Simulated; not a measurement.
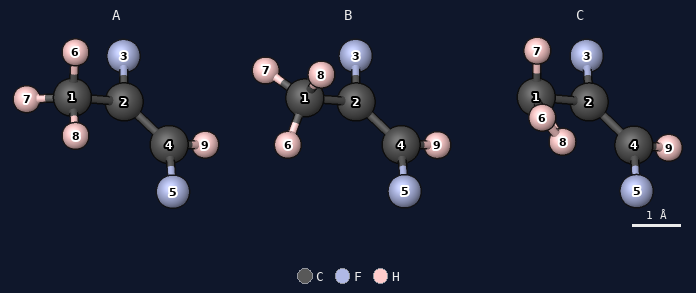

3 geometries from a converged minimum-energy path of C₃H₄F₂, shuffled. Style: ball-and-stick. Shown from a free direction.

Theory: RHF/def2-SVP. Set-up: 5 movable images; climbing image; force threshold 0.03 eV/Å; iteration limit 60; starting path through a guess of the saddle point.

Question: Which frame is the top of the path?

Answer: C. In order along the path, whose images run from 0 to 6: B (image 1, +1.4 kcal/mol), C (image 4, +125.1 kcal/mol), A (image 6, 0.0 kcal/mol). No bond forms or breaks between the ends. Bond angles that change up to the highest image, for instance: H6–C1–H8 109.2° → 36.9°, H6–C1–H7 109.2° → 83.8°.

Cost: 3.3 min on 1 thread of Intel(R) Xeon(R) Platinum 8488C (Sapphire Rapids) (shared host), peak memory 0.19 GiB.
